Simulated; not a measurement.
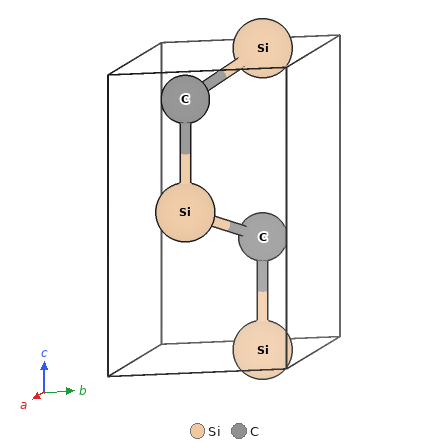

System: SiC, space group P6_3mc (No. 186) (cell built by us, not taken from a database). The picture shows the cell.

The given structure:
```xyz
4
Lattice="3.0754 0.0000 0.0000 -1.5377 2.6633 0.0000 0.0000 0.0000 5.1491" Properties=species:S:1:pos:R:3 pbc="T T T"
Si    0.0000    1.7756    0.0019
Si    1.5377    0.8878    2.5764
C     0.0000    1.7756    1.9291
C     1.5377    0.8878    4.5036
```

How it was computed, with an electronic-structure code: Born effective charges by linear response at the zone centre, in units of the proton charge, Cartesian axes of the given cell; DFT, r2SCAN, plane waves, PAW. Level: r2SCAN, no spin polarisation.

- periodic directions: 3
- potentials: PAW
- wave cutoff: 500 eV
- k mesh: 9×9×4

Describe the result: the mean Born effective charge of each atom. The cases: Si 1; Si 2; C 1; C 2.

All are equal in size, 2.72 e, and the charges add up to 0.00 e. Si 1, Si 2, C 1 and C 2 are equally anisotropic; for Si 1: its diagonal components run from 2.66 to 2.85 e.

| atom | mean Born effective charge (e) | Born charge xx (e) | Born charge zz (e) |
| --- | --- | --- | --- |
| Si 1 | 2.72 | 2.663 | 2.845 |
| Si 2 | 2.72 | 2.663 | 2.845 |
| C 1 | −2.72 | −2.663 | −2.845 |
| C 2 | −2.72 | −2.663 | −2.845 |

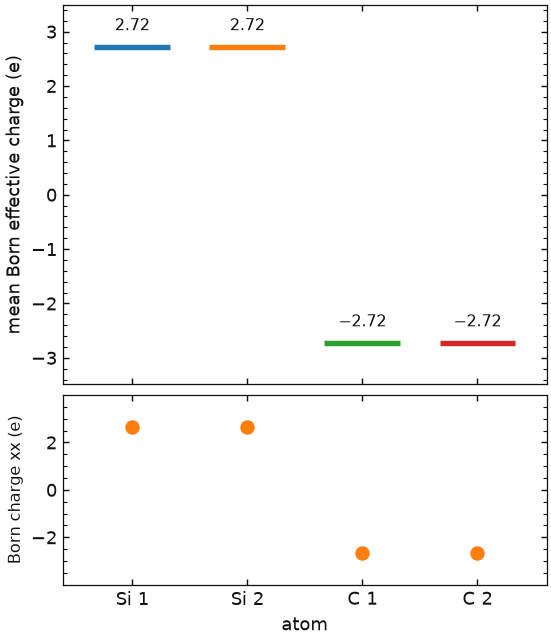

Cost: the run behind this (4 atoms in its input) needed 42 s of wall time on 2 threads of AMD EPYC 7R13 (Zen 3), with a peak memory of 0.94 GiB. Command: `dft run input.yaml --threads 2 --pin off --max-ram 29491MiB --backend cpu --events-out ev --progress --plain --runs-dir out`. The host was shared, and the program was a development build.
